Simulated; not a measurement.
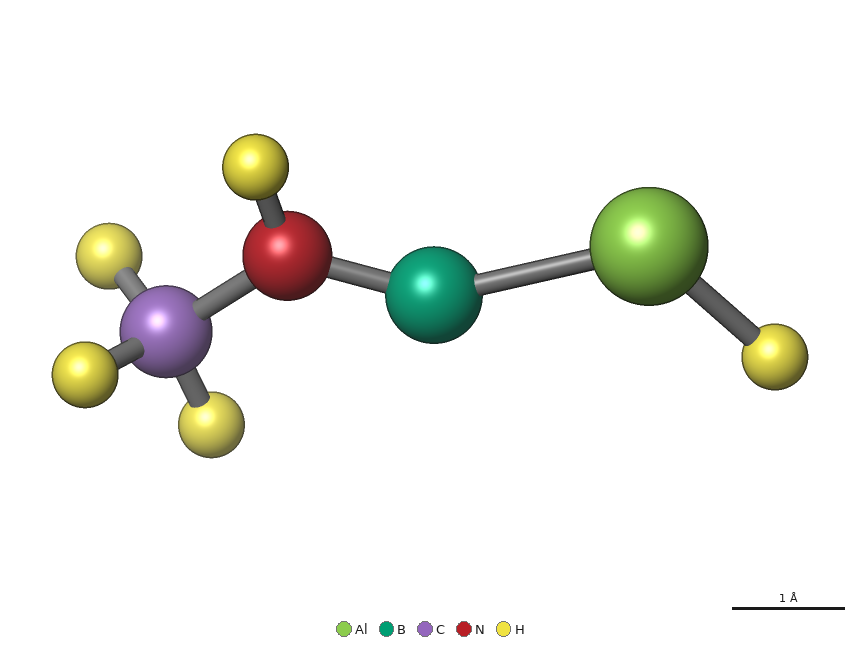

The picture shows a molecular structure as a ball-and-stick model. Every bond is drawn as one stick, whatever its order.

The geometry was computed by an optimisation with PBE0-D4/def2-TZVP. No frequency run is at hand to confirm it as a minimum.

Q: What is the molecular formula?

A: CH5AlBN, 9 atoms: 1 carbon, 5 hydrogen, 1 aluminium, 1 boron and 1 nitrogen.

Q: What is the point group of this geometry?

A: Cs.

Q: How many atoms are distinct by symmetry?

A: 8: 1 Al, 1 B, 1 C, 1 N, 1 H, 2 H, 1 H, 1 H.

Q: Count the bonded pairs by element.

A: 3 C–H, 1 Al–B, 1 N–H, 1 Al–H, 1 C–N, 1 B–N. Sticks follow a distance rule.

Timing: a run of the PBE0-D4/def2-TZVP calculation behind this (9 atoms in its input) took 40 s of wall time on 2 threads of Intel Xeon Platinum 8259CL. The host was shared, and the program was a development build.
